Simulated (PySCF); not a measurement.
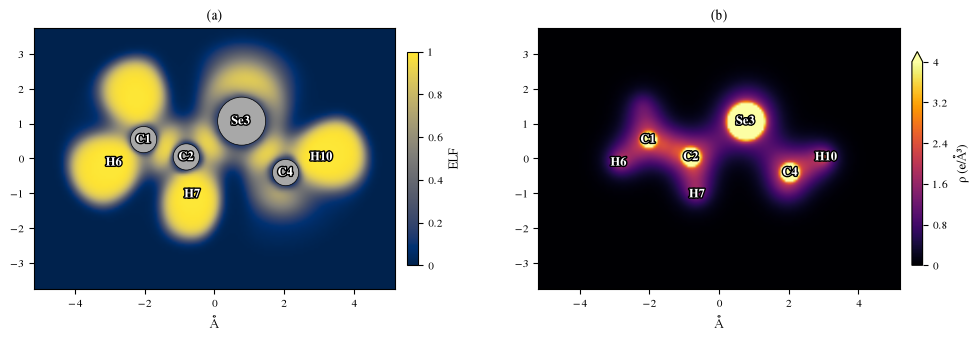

*C3H6Se (SMILES C=C[Se]C). (a) ELF; (b) electron density on the plane of atoms C2, Se3 and C4. Grey discs cover the atomic cores in the ELF map.*

Geometry: PBE0-D3(BJ)/def2-SVP.

Computed with B3LYP/def2-SVPD, SCF density, gas phase in PySCF 2.14.0.

Input

```
{"job": {"kind": "uv", "xc": "B3LYP", "basis": "def2-SVPD", "dynamic": true, "nstates": 6, "ntriplets": 0}, "charge": 0, "multiplicity": 1}
C      2.155401    -0.547871     0.114590
C      0.850931    -0.286874     0.224002
Se    -0.346543    -0.153191    -1.232209
C     -1.879166     0.514473    -0.245653
H      2.648950    -0.680743    -0.852644
H      2.776951    -0.634215     1.008790
H      0.383868    -0.156478     1.206508
H     -2.218477    -0.223712     0.493326
H     -1.640225     1.467740     0.243781
H     -2.679343     0.680550    -0.979258
```

Run with:

```sh
OMP_NUM_THREADS=1 python probes_run.py task.json out
```

Interpret the plot.

- Atoms in the plane: C, Se and H.
- C–C (1.33 Å): ρ at the midpoint is about 2.3 e/Å³; the ELF peaks at about 0.95 between the atoms (a multiple bond).
- C–Se (1.89 Å): ρ is about 1.1 e/Å³ halfway; the ELF peaks at about 0.90 between the atoms: a covalent bond.
- C–H (1.09 Å): ρ at the midpoint is about 1.9 e/Å³; the ELF climbs to about 1 towards the hydrogen, as it does in any bond to H; a covalent bond by its length.
- C–Se (1.94 Å): ρ at the midpoint is about 1 e/Å³; the ELF peaks at about 0.90 between the atoms: a covalent bond.
- The ELF also peaks beside Se3, away from the bonds: lone-pair regions.

The TDDFT B3LYP/def2-SVPD run behind this (10 atoms in its input) took 46 s of wall time on one thread of Intel Xeon at 2.5 GHz, with a peak memory of 0.7 GiB. The host was shared with other jobs, which can slow a run.
